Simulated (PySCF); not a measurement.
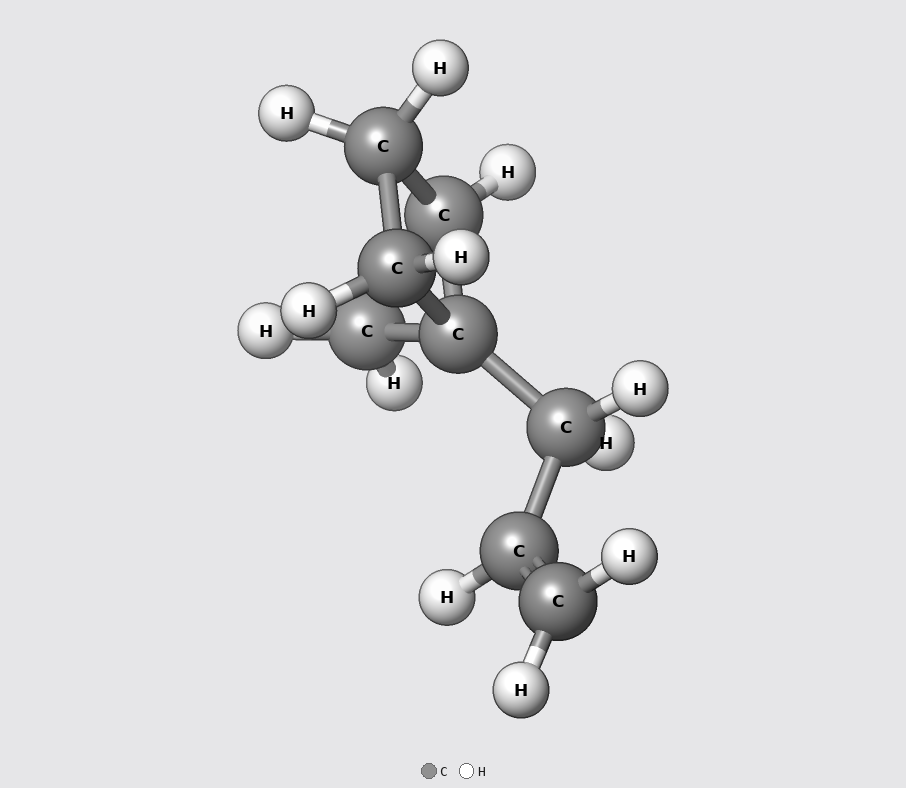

The picture shows a molecular structure as a ball-and-stick model. Double and triple bonds are drawn as two and three sticks.

Geometry: an end point of a reaction path computed with GFN2-xTB.

What is the molecular formula?

Answer. C₈H₁₂, 20 atoms: 8 carbon and 12 hydrogen.

Does it have rings?

Answer. Independent rings (smallest set): 1 of 3 members, 1 of 4 members.

The PBE0/pcSseg-1 NMR shielding run behind this (20 atoms in its input) needed 59 s of wall time on one thread of Intel Xeon Platinum 8259CL, with a peak memory of 0.87 GiB. The host was shared with other jobs.
